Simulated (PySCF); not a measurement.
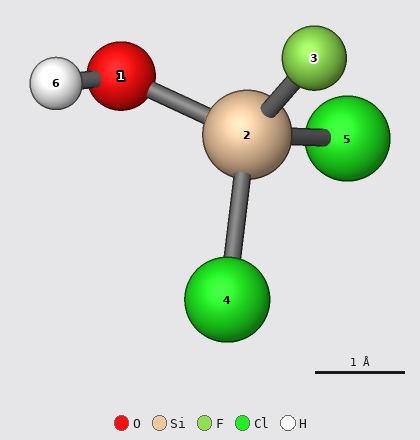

Figure 1. The structure as given in the input (ball-and-stick view, seen at a tilt; atoms are numbered from 1 in the order of the input).

## SiHCl₂OF: single-point calculation

SiHCl₂OF, multiplicity 3, SMILES O[Si](F)(Cl)Cl, computed with MP2/ccECP-cc-pVTZ, UHF, core potentials ccecp (PySCF 2.14.0).

The geometry is that of the parent species in another charge or spin state. The geometry comes from this level: PBE0-D4/def2-TZVP.

### Log
```
PySCF version 2.14.0

[INPUT] num. atoms = 6
[INPUT] num. electrons = 32
[INPUT] charge = 0
[INPUT] spin (= nelec alpha-beta = 2S) = 2
[INPUT] symmetry False subgroup None
[INPUT] Mole.unit = angstrom
[INPUT] Symbol           X                Y                Z      unit          X                Y                Z       unit  Magmom
[INPUT]  1 O     -0.507700000000   0.453700000000   1.122500000000 AA   -0.959413953442   0.857368742715   2.121217574824 Bohr   0.0
[INPUT]  2 Si     0.219500000000   0.013400000000  -0.247400000000 AA    0.414794884342   0.025322330069  -0.467518243217 Bohr   0.0
[INPUT]  3 F      1.583200000000  -0.726700000000   0.044400000000 AA    2.991814400411  -1.373263974721   0.083903839931 Bohr   0.0
[INPUT]  4 Cl    -0.921300000000  -1.272900000000  -1.319600000000 AA   -1.741004678562  -2.405432383959  -2.493682593976 Bohr   0.0
[INPUT]  5 Cl     0.618000000000   1.683900000000  -1.294500000000 AA    1.167850744981   3.182109821155  -2.446250468249 Bohr   0.0
[INPUT]  6 H     -0.949600000000  -0.215500000000   1.648500000000 AA   -1.794483927887  -0.407235979844   3.115213516346 Bohr   0.0

nuclear repulsion = 88.5143102482513
number of shells = 51
number of NR pGTOs = 342
number of NR cGTOs = 159
basis = ccecp-cc-pvtz
ecp = {'O': 'ccecp', 'Si': 'ccecp', 'F': 'ccecp', 'Cl': 'ccecp', 'H': 'ccecp'}

******** <class 'pyscf.scf.uhf.UHF'> ********
method = UHF
initial guess = minao
damping factor = 0
level_shift factor = 0
DIIS = <class 'pyscf.scf.diis.CDIIS'>
diis_start_cycle = 1
diis_space = 8
diis_damp = 0
SCF conv_tol = 1e-10
SCF conv_tol_grad = None
SCF max_cycles = 50
direct_scf = True
direct_scf_tol = 1e-13
number electrons alpha = 17  beta = 15
Set gradient conv threshold to 1e-05
init E= -73.6960245758107
  alpha nocc = 17  HOMO = 0.0324768143085328  LUMO = 0.103762759010931
  beta  nocc = 15  HOMO = -0.456662293987261  LUMO = -0.441780591032048

WARN: HOMO 0.0324768143085328 >= LUMO -0.441780591032048

cycle= 1 E= -73.3539230023012  delta_E= 0.342  |g|= 0.534  |ddm|= 3.38
  alpha nocc = 17  HOMO = -0.102711422979087  LUMO = 0.165028956039764
  beta  nocc = 15  HOMO = -0.398488057581856  LUMO = -0.268434102275606

WARN: HOMO -0.102711422979087 >= LUMO -0.268434102275606

cycle= 2 E= -73.4368428128645  delta_E= -0.0829  |g|= 0.371  |ddm|= 1.38
  alpha nocc = 17  HOMO = -0.0992001324602345  LUMO = 0.175805125199541
  beta  nocc = 15  HOMO = -0.438671994614256  LUMO = -0.216226022043693

WARN: HOMO -0.0992001324602345 >= LUMO -0.216226022043693

cycle= 3 E= -73.4881478622384  delta_E= -0.0513  |g|= 0.0508  |ddm|= 0.422
  alpha nocc = 17  HOMO = -0.10276030960417  LUMO = 0.186759165537434
  beta  nocc = 15  HOMO = -0.420754253610281  LUMO = -0.189962348674778

WARN: HOMO -0.10276030960417 >= LUMO -0.189962348674778

cycle= 4 E= -73.4946514939403  delta_E= -0.0065  |g|= 0.0314  |ddm|= 0.344
  alpha nocc = 17  HOMO = -0.109765546866839  LUMO = 0.190069087838332
  beta  nocc = 15  HOMO = -0.416628772362285  LUMO = -0.182268604229457

WARN: HOMO -0.109765546866839 >= LUMO -0.182268604229457

cycle= 5 E= -73.4986581572819  delta_E= -0.00401  |g|= 0.0276  |ddm|= 0.282
  alpha nocc = 17  HOMO = -0.117033594352616  LUMO = 0.195307963755709
  beta  nocc = 15  HOMO = -0.410185353107749  LUMO = -0.173401001982167

WARN: HOMO -0.117033594352616 >= LUMO -0.173401001982167

cycle= 6 E= -73.5027224194668  delta_E= -0.00406  |g|= 0.0237  |ddm|= 0.321
  alpha nocc = 17  HOMO = -0.132126848232912  LUMO = 0.203795783773714
  beta  nocc = 15  HOMO = -0.400251484802179  LUMO = -0.160561522604677

WARN: HOMO -0.132126848232912 >= LUMO -0.160561522604677

cycle= 7 E= -73.508279574631  delta_E= -0.00556  |g|= 0.0174  |ddm|= 0.544
  alpha nocc = 17  HOMO = -0.133527396082929  LUMO = 0.204643280255226
  beta  nocc = 15  HOMO = -0.400684239160671  LUMO = -0.159988856093491

WARN: HOMO -0.133527396082929 >= LUMO -0.159988856093491

cycle= 8 E= -73.5107177030065  delta_E= -0.00244  |g|= 0.0154  |ddm|= 0.299
  alpha nocc = 17  HOMO = -0.137612952232754  LUMO = 0.205993126311772
  beta  nocc = 15  HOMO = -0.398832636482255  LUMO = -0.156024921974878

WARN: HOMO -0.137612952232754 >= LUMO -0.156024921974878

cycle= 9 E= -73.5119968041675  delta_E= -0.00128  |g|= 0.0149  |ddm|= 0.161
  alpha nocc = 17  HOMO = -0.136334941503292  LUMO = 0.205628510278941
  beta  nocc = 15  HOMO = -0.399492502253527  LUMO = -0.156344712726547

WARN: HOMO -0.136334941503292 >= LUMO -0.156344712726547

cycle= 10 E= -73.5121856797931  delta_E= -0.000189  |g|= 0.0156  |ddm|= 0.0255
  alpha nocc = 17  HOMO = -0.129957512116971  LUMO = 0.20553327550771
  beta  nocc = 15  HOMO = -0.399622396827064  LUMO = -0.158357816061731

WARN: HOMO -0.129957512116971 >= LUMO -0.158357816061731

cycle= 11 E= -73.5105378916301  delta_E= 0.00165  |g|= 0.0121  |ddm|= 0.194
  alpha nocc = 17  HOMO = -0.140488030083618  LUMO = 0.207469639712435
  beta  nocc = 15  HOMO = -0.394585055896602  LUMO = -0.154110307220398

WARN: HOMO -0.140488030083618 >= LUMO -0.154110307220398

cycle= 12 E= -73.5108661335968  delta_E= -0.000328  |g|= 0.00478  |ddm|= 0.248
  alpha nocc = 17  HOMO = -0.13937952974185  LUMO = 0.20744368088413
  beta  nocc = 15  HOMO = -0.393513489875136  LUMO = -0.154975549927931

WARN: HOMO -0.13937952974185 >= LUMO -0.154975549927931

cycle= 13 E= -73.5108964301146  delta_E= -3.03e-05  |g|= 0.00274  |ddm|= 0.0588
  alpha nocc = 17  HOMO = -0.139789186981258  LUMO = 0.207480550324599
  beta  nocc = 15  HOMO = -0.393479005330477  LUMO = -0.154897361943503

WARN: HOMO -0.139789186981258 >= LUMO -0.154897361943503

cycle= 14 E= -73.5109235544479  delta_E= -2.71e-05  |g|= 0.00176  |ddm|= 0.0273
  alpha nocc = 17  HOMO = -0.140572340652791  LUMO = 0.207727401542271
  beta  nocc = 15  HOMO = -0.3933102352197  LUMO = -0.15470691904279

WARN: HOMO -0.140572340652791 >= LUMO -0.15470691904279

cycle= 15 E= -73.5109418438018  delta_E= -1.83e-05  |g|= 0.00133  |ddm|= 0.0196
  alpha nocc = 17  HOMO = -0.140279596554168  LUMO = 0.207858936841346
  beta  nocc = 15  HOMO = -0.393514849994218  LUMO = -0.154771960059661

WARN: HOMO -0.140279596554168 >= LUMO -0.154771960059661

cycle= 16 E= -73.5109534042126  delta_E= -1.16e-05  |g|= 0.00102  |ddm|= 0.015
  alpha nocc = 17  HOMO = -0.140319058254259  LUMO = 0.207998311958916
  beta  nocc = 15  HOMO = -0.393676362806401  LUMO = -0.154573907807825

WARN: HOMO -0.140319058254259 >= LUMO -0.154573907807825

cycle= 17 E= -73.5109641794934  delta_E= -1.08e-05  |g|= 0.000726  |ddm|= 0.0166
  alpha nocc = 17  HOMO = -0.14027394359783  LUMO = 0.208161455625592
  beta  nocc = 15  HOMO = -0.39353809574233  LUMO = -0.154709907225152

WARN: HOMO -0.14027394359783 >= LUMO -0.154709907225152

cycle= 18 E= -73.5109710147064  delta_E= -6.84e-06  |g|= 0.000478  |ddm|= 0.0159
  alpha nocc = 17  HOMO = -0.140239480135481  LUMO = 0.208224765889068
  beta  nocc = 15  HOMO = -0.393673556164909  LUMO = -0.154626426845776

WARN: HOMO -0.140239480135481 >= LUMO -0.154626426845776

cycle= 19 E= -73.5109732435573  delta_E= -2.23e-06  |g|= 0.000294  |ddm|= 0.00983
  alpha nocc = 17  HOMO = -0.140258505513908  LUMO = 0.208228017112076
  beta  nocc = 15  HOMO = -0.393676531957106  LUMO = -0.154632145628674

WARN: HOMO -0.140258505513908 >= LUMO -0.154632145628674

cycle= 20 E= -73.5109739717623  delta_E= -7.28e-07  |g|= 0.000255  |ddm|= 0.00408
  alpha nocc = 17  HOMO = -0.140250469062224  LUMO = 0.208228801258562
  beta  nocc = 15  HOMO = -0.39366739697761  LUMO = -0.154648333333487

WARN: HOMO -0.140250469062224 >= LUMO -0.154648333333487

cycle= 21 E= -73.5109742552012  delta_E= -2.83e-07  |g|= 0.000192  |ddm|= 0.00229
  alpha nocc = 17  HOMO = -0.140257226812701  LUMO = 0.208203755583172
  beta  nocc = 15  HOMO = -0.393656067195225  LUMO = -0.154668944652832

WARN: HOMO -0.140257226812701 >= LUMO -0.154668944652832

cycle= 22 E= -73.5109745497751  delta_E= -2.95e-07  |g|= 0.000151  |ddm|= 0.00233
  alpha nocc = 17  HOMO = -0.14025251873225  LUMO = 0.208179610135372
  beta  nocc = 15  HOMO = -0.393623499671232  LUMO = -0.154673724655139

WARN: HOMO -0.14025251873225 >= LUMO -0.154673724655139

cycle= 23 E= -73.5109748612733  delta_E= -3.11e-07  |g|= 0.000114  |ddm|= 0.00264
  alpha nocc = 17  HOMO = -0.140246589690428  LUMO = 0.208166325656055
  beta  nocc = 15  HOMO = -0.393608615274233  LUMO = -0.154676413321156

WARN: HOMO -0.140246589690428 >= LUMO -0.154676413321156

cycle= 24 E= -73.510975050327  delta_E= -1.89e-07  |g|= 9.42e-05  |ddm|= 0.00182
  alpha nocc = 17  HOMO = -0.140250415753739  LUMO = 0.208149026126503
  beta  nocc = 15  HOMO = -0.393596191088653  LUMO = -0.154678819723114

WARN: HOMO -0.140250415753739 >= LUMO -0.154678819723114

cycle= 25 E= -73.5109752207413  delta_E= -1.7e-07  |g|= 7.45e-05  |ddm|= 0.00231
  alpha nocc = 17  HOMO = -0.140248100722542  LUMO = 0.208143178872305
  beta  nocc = 15  HOMO = -0.393591521942162  LUMO = -0.154674276506884

WARN: HOMO -0.140248100722542 >= LUMO -0.154674276506884

cycle= 26 E= -73.5109752839267  delta_E= -6.32e-08  |g|= 5.35e-05  |ddm|= 0.00157
  alpha nocc = 17  HOMO = -0.140250793028565  LUMO = 0.208141092589787
  beta  nocc = 15  HOMO = -0.393598391162951  LUMO = -0.154672484879692

WARN: HOMO -0.140250793028565 >= LUMO -0.154672484879692

cycle= 27 E= -73.5109753084063  delta_E= -2.45e-08  |g|= 3.38e-05  |ddm|= 0.00106
  alpha nocc = 17  HOMO = -0.140253770871114  LUMO = 0.208136568175217
  beta  nocc = 15  HOMO = -0.393603709049571  LUMO = -0.154671512506866

WARN: HOMO -0.140253770871114 >= LUMO -0.154671512506866

cycle= 28 E= -73.5109753201271  delta_E= -1.17e-08  |g|= 2.19e-05  |ddm|= 0.00084
  alpha nocc = 17  HOMO = -0.140252042602006  LUMO = 0.208137610797534
  beta  nocc = 15  HOMO = -0.393608593427535  LUMO = -0.154669519644812

WARN: HOMO -0.140252042602006 >= LUMO -0.154669519644812

cycle= 29 E= -73.5109753228744  delta_E= -2.75e-09  |g|= 1.31e-05  |ddm|= 0.00038
  alpha nocc = 17  HOMO = -0.140252184917015  LUMO = 0.208137579471346
  beta  nocc = 15  HOMO = -0.393611453304188  LUMO = -0.154670247651319

WARN: HOMO -0.140252184917015 >= LUMO -0.154670247651319

cycle= 30 E= -73.5109753241478  delta_E= -1.27e-09  |g|= 1.01e-05  |ddm|= 0.000156
  alpha nocc = 17  HOMO = -0.140251404745171  LUMO = 0.208138714032507
  beta  nocc = 15  HOMO = -0.393613315335063  LUMO = -0.154670306225628

WARN: HOMO -0.140251404745171 >= LUMO -0.154670306225628

cycle= 31 E= -73.5109753250868  delta_E= -9.39e-10  |g|= 7.39e-06  |ddm|= 0.000145
  alpha nocc = 17  HOMO = -0.140251087017339  LUMO = 0.208140130529201
  beta  nocc = 15  HOMO = -0.393613980793126  LUMO = -0.154670981691133

WARN: HOMO -0.140251087017339 >= LUMO -0.154670981691133

cycle= 32 E= -73.5109753258109  delta_E= -7.24e-10  |g|= 4.37e-06  |ddm|= 0.00016
  alpha nocc = 17  HOMO = -0.14025109674785  LUMO = 0.208140674243144
  beta  nocc = 15  HOMO = -0.39361384944657  LUMO = -0.15467122015208

WARN: HOMO -0.14025109674785 >= LUMO -0.15467122015208

cycle= 33 E= -73.5109753260362  delta_E= -2.25e-10  |g|= 2.89e-06  |ddm|= 9.17e-05
  alpha nocc = 17  HOMO = -0.140251077304027  LUMO = 0.208140963565296
  beta  nocc = 15  HOMO = -0.393613215302369  LUMO = -0.154671265148628

WARN: HOMO -0.140251077304027 >= LUMO -0.154671265148628

cycle= 34 E= -73.5109753261006  delta_E= -6.44e-11  |g|= 1.95e-06  |ddm|= 4.36e-05
  alpha nocc = 17  HOMO = -0.140251152891788  LUMO = 0.208141040871269
  beta  nocc = 15  HOMO = -0.393613134621944  LUMO = -0.154671244863223
```

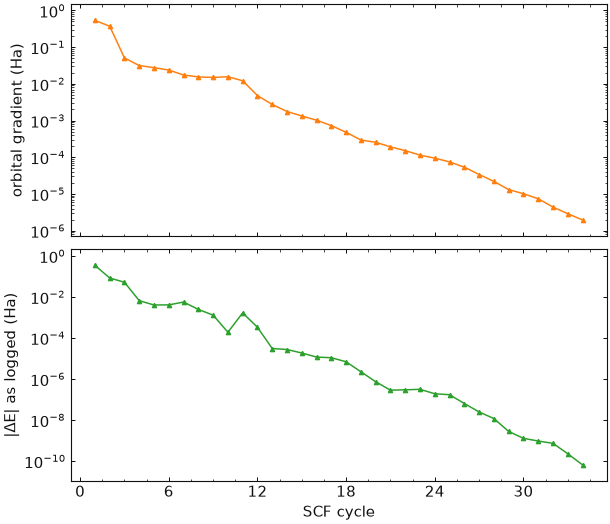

Figure 2. Convergence of the self-consistent field: orbital gradient and size of the energy change against the SCF cycle. The residual falls almost steadily, with no more than small rises.

```
WARN: HOMO -0.140251152891788 >= LUMO -0.154671244863223

Extra cycle  E= -73.5109753261138  delta_E= -1.32e-11  |g|= 1.82e-06  |ddm|= 8.84e-06
converged SCF energy = -73.5109753261138  <S^2> = 2.0286108  2S+1 = 3.0190136

******** <class 'pyscf.mp.ump2.UMP2'> ********
nocc = (np.int64(17), np.int64(15)), nmo = (159, 159)
E(UMP2) = -74.5086725841663  E_corr = -0.997697258052526
E(SCS-UMP2) = -74.4852105618223  E_corr = -0.974235235708476
E_corr(same-spin) = -0.257309393024488
E_corr(oppo-spin) = -0.740387865028039
E = -74.5086725842 Eh
```

The run was set up as follows.

### Input (job.py)
```python
from pyscf import gto, scf, mp

system = gto.M(
    atom='''
O   -0.507700   0.453700   1.122500
Si   0.219500   0.013400  -0.247400
F    1.583200  -0.726700   0.044400
Cl  -0.921300  -1.272900  -1.319600
Cl   0.618000   1.683900  -1.294500
H   -0.949600  -0.215500   1.648500
''',
    max_memory=1860,
    verbose=4,
    ecp={'O': 'ccecp', 'Si': 'ccecp', 'F': 'ccecp', 'Cl': 'ccecp', 'H': 'ccecp'},
    charge=0,
    spin=2,
    basis='ccecp-cc-pvtz',
)

myscf = scf.UHF(system)
myscf.conv_tol = 1e-10
myscf.kernel()
if not myscf.converged:
    myscf = myscf.newton().run(myscf.mo_coeff, myscf.mo_occ)

pt = mp.MP2(myscf).run()
etot = pt.e_tot
print('E = %.10f Eh' % etot)
```

Command:
```bash
OMP_NUM_THREADS=1 python job.py
```

### Key numbers

- outcome: converged
- total energy: −74.508673 hartree
- SCF energy: −73.510975 hartree
- correlation energy: −0.997697 hartree
- basis functions: 159
- ⟨S²⟩: 2.029
- hardware: 1 thread of Arm Neoverse V1, 24 GiB of memory available, shared host
- wall time: 2.3 min
- peak memory: 1.4 GiB

Also noted for this run: the logged alpha LUMO, the gap or both are in doubt.
